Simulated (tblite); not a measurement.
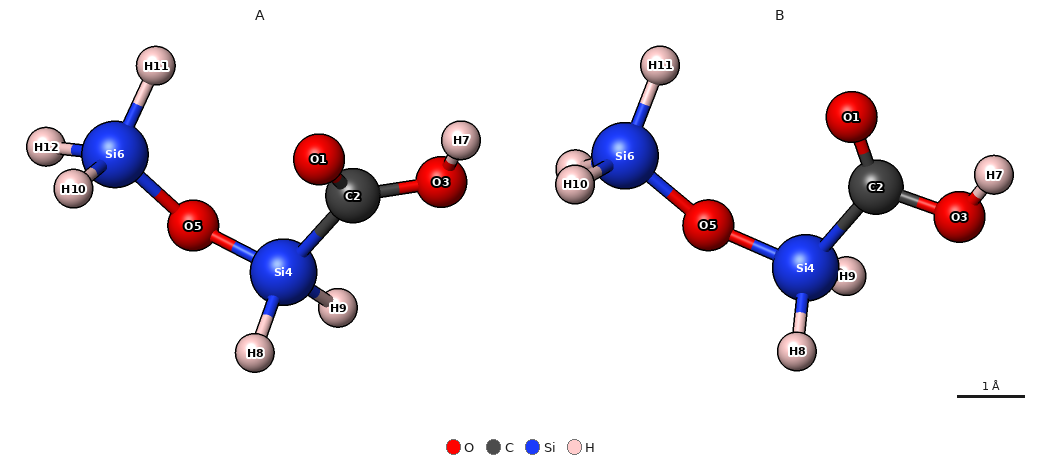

Two geometries of CH$_{6}$O$_{3}$Si$_{2}$, drawn at one scale. One is the start of a relaxation, the other its converged end. The picture is a ball-and-stick view, seen at a tilt.

Level of theory: tblite, GFN2-xTB geometry optimisation, gas phase. 

Which of the two is the end point?

Answer. Structure B is the relaxed one. The largest move after the best rigid fit is that of O1, 0.87 Å. By element the largest moves are O 0.87 Å, H 0.60 Å, Si 0.16 Å, C 0.16 Å. Some distances before and after: Si4–O5 1.662 → 1.606 Å, Si4–H9 1.504 → 1.459 Å, Si4–H8 1.493 → 1.460 Å, O5–Si6 1.666 → 1.634 Å. Among the angles between lasting bonds that change: Si4–O5–Si6 136.2° → 159.8°, H8–Si4–H9 104.9° → 114.8°, O3–C2–Si4 120.0° → 112.2°. Among other motions, groups turn about C2–Si4 by about 55°, Si4–O5 by about 35°, O5–Si6 by about 35°. After 92 geometry steps the energy has fallen by 33.5 kJ/mol. Cost: 0.8 s on 1 thread of Arm Neoverse N1, with other jobs on the host.
